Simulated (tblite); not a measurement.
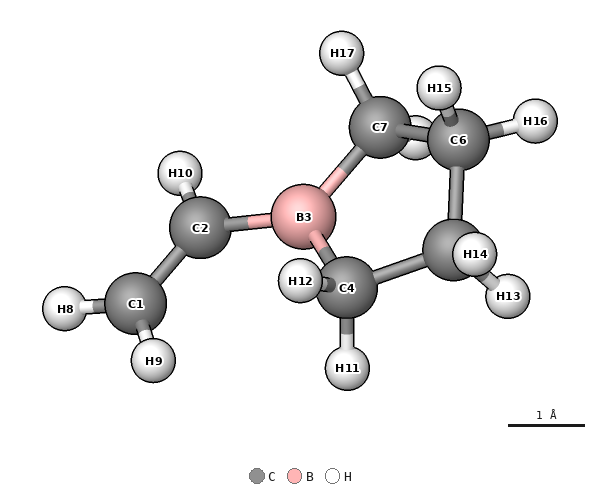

The input geometry (ball-and-stick view, seen at a tilt; atoms are numbered from 1 in the order of the input). Bond lengths as drawn: B–C 1.55 to 1.58 Å, C–C 1.35 to 1.54 Å and C–H 1.08 to 1.12 Å.

Run report: C$_{6}$H$_{11}$B, geometry relaxation

C$_{6}$H$_{11}$B, computed with GFN2-xTB geometry optimisation, gas phase (tblite 0.8.0).

### What the program printed
```
step      E/eV     max force
  0    -534.23209    1.122
  1    -534.31509    0.665
  2    -534.34719    0.520
  3    -534.36873    0.296
  4    -534.37606    0.180
  5    -534.37887    0.143
  6    -534.38515    0.203
  7    -534.38819    0.139
  8    -534.39011    0.094
  9    -534.39106    0.086
 10    -534.39217    0.088
 11    -534.39367    0.097
 12    -534.39556    0.134
 13    -534.39733    0.120
 14    -534.39878    0.088
 15    -534.40014    0.094
 16    -534.40165    0.109
 17    -534.40326    0.103
 18    -534.40499    0.101
 19    -534.40714    0.115
 20    -534.40988    0.160
 21    -534.41277    0.149
 22    -534.41498    0.099
 23    -534.41638    0.084
 24    -534.41771    0.103
 25    -534.41975    0.151
 26    -534.42238    0.148
 27    -534.42450    0.110
 28    -534.42552    0.059
 29    -534.42597    0.050
 30    -534.42621    0.046
 31    -534.42637    0.030
 32    -534.42647    0.017
 33    -534.42653    0.016
 34    -534.42657    0.014
 35    -534.42659    0.012
 36    -534.42661    0.010
 37    -534.42663    0.008
```

### Trajectory as extended XYZ (Å, eV, eV/Å), 6 of the 38 frames kept, from step=0 to step=37
```
18
Properties=species:S:1:pos:R:3:forces:R:3 step=0 energy=-534.23209
C     2.5120   -1.0105    1.2248   -0.2760   0.9280  -0.1190
C     1.8787    0.1378    0.9043    0.0430  -1.0230   0.1420
B     0.4722    0.1568    0.2469    0.5890   0.2690   0.1240
C    -0.3953   -1.0930   -0.1541    0.3950  -0.3780   0.7710
C    -1.7250   -0.4974   -0.5834   -1.0320  -0.1770  -0.4040
C    -1.4757    0.9655   -0.9897   -0.5380   0.4830  -0.3290
C    -0.2847    1.4807   -0.1750    0.3240  -0.2670   0.1890
H     3.4912   -0.9750    1.6917   -0.1660  -0.2880  -0.0930
H     2.0552   -1.9775    1.0284    0.2700   0.3180   0.1000
H     2.3681    1.0777    1.1310    0.0930  -0.0600   0.0120
H    -0.5390   -1.7758    0.7246    0.1830   0.2200  -0.9380
H     0.0933   -1.6456   -0.9796   -0.3300   0.0660   0.4790
H    -2.4486   -0.5211    0.2678    0.4640  -0.0570  -0.6450
H    -2.1527   -1.0689   -1.4422    0.0160   0.3980   0.6800
H    -1.2220    1.0192   -2.0682   -0.2410  -0.0190   0.5230
H    -2.3769    1.5897   -0.7964    0.4470  -0.4050  -0.3690
H     0.3701    2.1358   -0.7817   -0.5030   0.0060   0.5050
H    -0.6297    2.0080    0.7392    0.2620  -0.0130  -0.6290
18
Properties=species:S:1:pos:R:3:forces:R:3 step=7 energy=-534.38819
C     2.5264   -0.9949    1.2365    0.0560  -0.0350   0.0180
C     1.8885    0.1308    0.9196    0.0380  -0.0290   0.0110
B     0.4948    0.1599    0.2503    0.0730   0.0500   0.0440
C    -0.3947   -1.0813   -0.1340    0.0030  -0.0650   0.0260
C    -1.7389   -0.4927   -0.5898   -0.1350   0.0300  -0.0180
C    -1.4844    0.9681   -0.9972   -0.0580   0.0090  -0.0550
C    -0.2792    1.4606   -0.1802    0.0080   0.0520   0.0010
H     3.5055   -1.0114    1.6961   -0.0520   0.0010  -0.0240
H     2.0828   -1.9602    1.0379    0.0540   0.0630   0.0320
H     2.3879    1.0714    1.1377    0.0000  -0.0580   0.0140
H    -0.5340   -1.8053    0.6698   -0.0400  -0.0140   0.0180
H     0.0681   -1.6459   -0.9450    0.0310   0.0270  -0.1070
H    -2.4456   -0.5237    0.2421    0.0200   0.0450   0.0190
H    -2.1830   -1.0561   -1.4136    0.0140   0.0140   0.0450
H    -1.2416    1.0176   -2.0608    0.0160  -0.0460   0.0110
H    -2.3742    1.5811   -0.8361    0.0420  -0.0280  -0.0290
H     0.3238    2.1719   -0.7454   -0.0070   0.0370  -0.0620
H    -0.6112    2.0162    0.7003   -0.0640  -0.0530   0.0550
18
Properties=species:S:1:pos:R:3:forces:R:3 step=15 energy=-534.40014
C     2.5465   -1.0001    1.2444   -0.0160  -0.0350   0.0070
C     1.8997    0.1211    0.9264    0.0250  -0.0140   0.0150
B     0.5025    0.1634    0.2513    0.0460   0.0230   0.0230
C    -0.4005   -1.0732   -0.1354   -0.0080  -0.0250   0.0020
C    -1.7486   -0.4819   -0.5754   -0.0810   0.0200  -0.0090
C    -1.4809    0.9625   -1.0116   -0.0340  -0.0020  -0.0550
C    -0.2830    1.4618   -0.1877   -0.0180   0.0050   0.0020
H     3.5263   -1.0126    1.7042   -0.0780   0.0380  -0.0350
H     2.1112   -1.9686    1.0534    0.0120   0.0000  -0.0090
H     2.4087    1.0532    1.1564   -0.0560   0.0220  -0.0330
H    -0.5500   -1.8208    0.6429    0.0690  -0.0420   0.0160
H     0.0597   -1.6000   -0.9750    0.0240  -0.0210  -0.0290
H    -2.4428   -0.4851    0.2664    0.0190   0.0030   0.0490
H    -2.2067   -1.0552   -1.3828   -0.0310  -0.0170   0.0310
H    -1.2246    0.9793   -2.0718    0.0420   0.0000  -0.0270
H    -2.3676    1.5842   -0.8757    0.0240   0.0120  -0.0360
H     0.2863    2.2033   -0.7496    0.0440   0.0170   0.0690
H    -0.6448    1.9751    0.7079    0.0170   0.0160   0.0210
18
Properties=species:S:1:pos:R:3:forces:R:3 step=22 energy=-534.41498
C     2.5436   -1.0064    1.2457    0.0230   0.0030  -0.0090
C     1.8873    0.1065    0.9240    0.0040   0.0370   0.0030
B     0.4972    0.1623    0.2479   -0.0380  -0.0270  -0.0330
C    -0.4046   -1.0694   -0.1488   -0.0080  -0.0230  -0.0310
C    -1.7652   -0.4677   -0.5461    0.0330  -0.0090   0.0140
C    -1.4651    0.9530   -1.0438    0.0090  -0.0100   0.0210
C    -0.2921    1.4599   -0.1842   -0.0240  -0.0050   0.0200
H     3.5189   -0.9853    1.7039    0.0800  -0.0160   0.0480
H     2.1441   -1.9887    1.0598   -0.0870  -0.0210  -0.0390
H     2.3889    1.0394    1.1541    0.0140   0.0970   0.0110
H    -0.5081   -1.8551    0.6016   -0.0370   0.0150  -0.0640
H     0.0511   -1.5413   -1.0252   -0.0390  -0.0440  -0.0020
H    -2.4123   -0.4202    0.3335    0.0460   0.0250  -0.0110
H    -2.2771   -1.0676   -1.3025    0.0070   0.0690   0.0360
H    -1.1636    0.9197   -2.0936    0.0450  -0.0310   0.0440
H    -2.3401    1.6028   -0.9745    0.0100  -0.0470  -0.0050
H     0.2746    2.2429   -0.6909   -0.0120  -0.0380   0.0050
H    -0.6863    1.9213    0.7274   -0.0270   0.0240  -0.0080
18
Properties=species:S:1:pos:R:3:forces:R:3 step=30 energy=-534.42621
C     2.5474   -0.9970    1.2432   -0.0140   0.0150   0.0010
C     1.8878    0.1148    0.9226   -0.0180   0.0250  -0.0040
B     0.4966    0.1529    0.2454   -0.0330  -0.0070  -0.0120
C    -0.4021   -1.0781   -0.1747   -0.0140  -0.0110   0.0040
C    -1.7651   -0.4565   -0.5237    0.0040  -0.0150  -0.0010
C    -1.4460    0.9420   -1.0543    0.0010  -0.0060   0.0020
C    -0.3025    1.4547   -0.1639   -0.0030  -0.0010  -0.0070
H     3.5201   -0.9858    1.7112    0.0160  -0.0050   0.0040
H     2.1335   -1.9728    1.0466   -0.0080  -0.0100  -0.0100
H     2.3705    1.0592    1.1525    0.0390   0.0150   0.0190
H    -0.5018   -1.8819    0.5553   -0.0050   0.0020  -0.0030
H     0.0255   -1.5378   -1.0718   -0.0140   0.0150   0.0050
H    -2.3665   -0.3678    0.3840    0.0150  -0.0160   0.0020
H    -2.3294   -1.0490   -1.2451   -0.0020  -0.0050   0.0040
H    -1.0956    0.8664   -2.0859    0.0080   0.0070   0.0000
H    -2.3220    1.5922   -1.0419    0.0150   0.0080  -0.0030
H     0.2685    2.2462   -0.6508    0.0020  -0.0030   0.0000
H    -0.7275    1.9046    0.7396    0.0130  -0.0080   0.0000
18
Properties=species:S:1:pos:R:3:forces:R:3 step=37 energy=-534.42663
C     2.5455   -0.9946    1.2426   -0.0030   0.0030   0.0010
C     1.8871    0.1187    0.9240   -0.0050   0.0030  -0.0030
B     0.4955    0.1527    0.2458   -0.0040  -0.0040  -0.0010
C    -0.4033   -1.0791   -0.1752    0.0040   0.0010   0.0020
C    -1.7659   -0.4569   -0.5225    0.0030  -0.0040   0.0050
C    -1.4448    0.9404   -1.0554    0.0030   0.0010   0.0020
C    -0.3030    1.4536   -0.1641    0.0060  -0.0020   0.0010
H     3.5189   -0.9856    1.7102    0.0060  -0.0050   0.0000
H     2.1310   -1.9699    1.0435   -0.0060  -0.0010  -0.0050
H     2.3749    1.0609    1.1559   -0.0020   0.0030   0.0050
H    -0.5031   -1.8849    0.5525    0.0010   0.0020  -0.0060
H     0.0219   -1.5345   -1.0752    0.0030   0.0020   0.0040
H    -2.3623   -0.3682    0.3880   -0.0060   0.0030   0.0040
H    -2.3336   -1.0502   -1.2406    0.0020  -0.0020  -0.0020
H    -1.0904    0.8637   -2.0855    0.0000  -0.0050  -0.0040
H    -2.3182    1.5936   -1.0472   -0.0040   0.0030   0.0000
H     0.2683    2.2458   -0.6493   -0.0010   0.0010  -0.0010
H    -0.7274    1.9009    0.7408    0.0030   0.0010  -0.0010
```

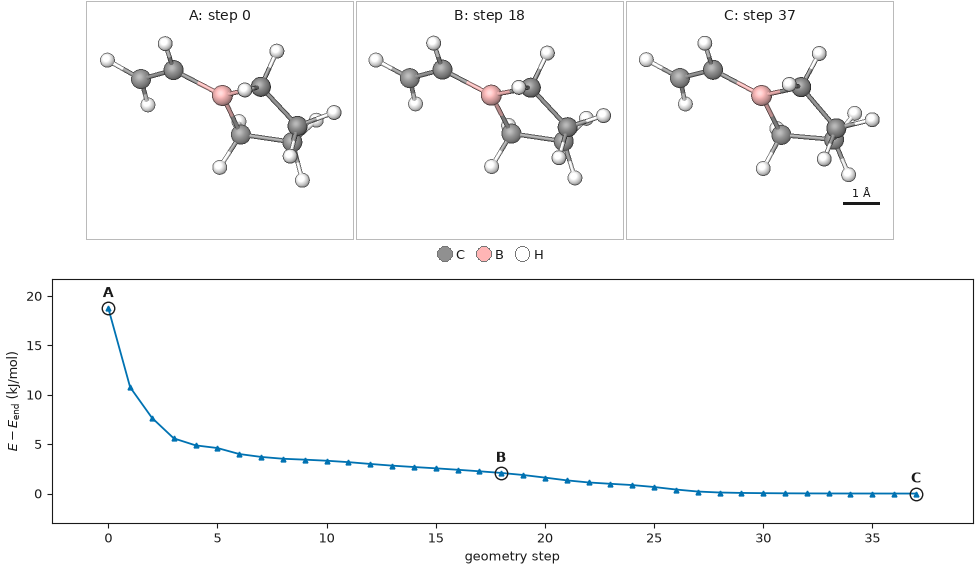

Frames of the relaxation (ball-and-stick view, seen at a tilt) above the curves, on which the letters mark them (steps are counted from 0).

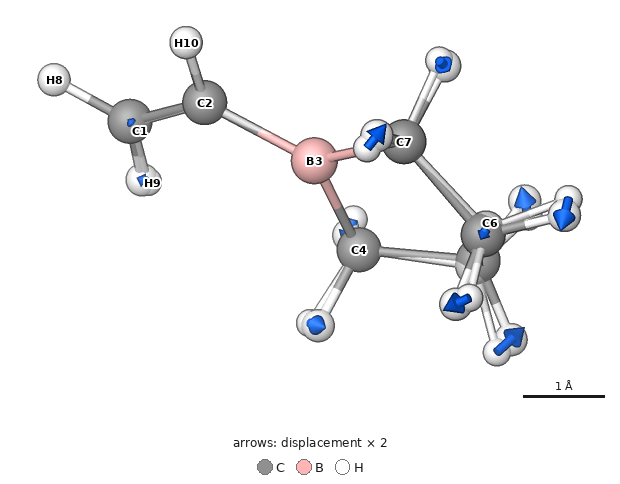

Start (faint) and end (solid) with the displacements as blue arrows, magnified 2 times (ball-and-stick view, seen at a tilt). The two geometries are laid on each other by the best rigid fit. After 37 geometry steps the energy has fallen by 18.8 kJ/mol. The largest force component goes from 1 to 0.006 eV/Å. The atom that moves furthest after the best rigid fit is H14 (0.27 Å). By element the largest moves are H 0.27 Å, C 0.08 Å, B 0.02 Å. Among the contacts that change: C4–H11 1.122 → 1.090 Å, C4–C5 1.519 → 1.538 Å, C1–C2 1.350 → 1.332 Å, C7–H18 1.110 → 1.095 Å. Among the angles that change: B3–C7–H17 111.0° → 116.7°, H17–C7–H18 110.7° → 105.9°, H11–C4–H12 109.7° → 106.1°. (Atoms are counted from 1 in the order of the input.)

The run was set up as follows.

### Input file
```
{"job": {"kind": "relax", "xc": "GFN2-xTB", "basis": "xTB"}, "charge": 0, "multiplicity": 1}
C      2.512000    -1.010500     1.224800
C      1.878700     0.137800     0.904300
B      0.472200     0.156800     0.246900
C     -0.395300    -1.093000    -0.154100
C     -1.725000    -0.497400    -0.583400
C     -1.475700     0.965500    -0.989700
C     -0.284700     1.480700    -0.175000
H      3.491200    -0.975000     1.691700
H      2.055200    -1.977500     1.028400
H      2.368100     1.077700     1.131000
H     -0.539000    -1.775800     0.724600
H      0.093300    -1.645600    -0.979600
H     -2.448600    -0.521100     0.267800
H     -2.152700    -1.068900    -1.442200
H     -1.222000     1.019200    -2.068200
H     -2.376900     1.589700    -0.796400
H      0.370100     2.135800    -0.781700
H     -0.629700     2.008000     0.739200
```

The first line tells a small driver script what to run in tblite; the rest is the geometry in Å.

Command:
```bash
OMP_NUM_THREADS=1 python <driver script> task.json out
```

### Summary

| quantity | value |
| --- | --- |
| outcome | converged |
| total energy | −534.4266 eV |
| hardware | 1 CPU thread, shared host |
| peak memory | 0.18 GiB |

Cost: the GFN2-xTB geometry optimisation behind this (18 atoms in its input) took 0.22 s of wall time on one thread of Arm Neoverse V1. The machine was shared, so the time is rough.
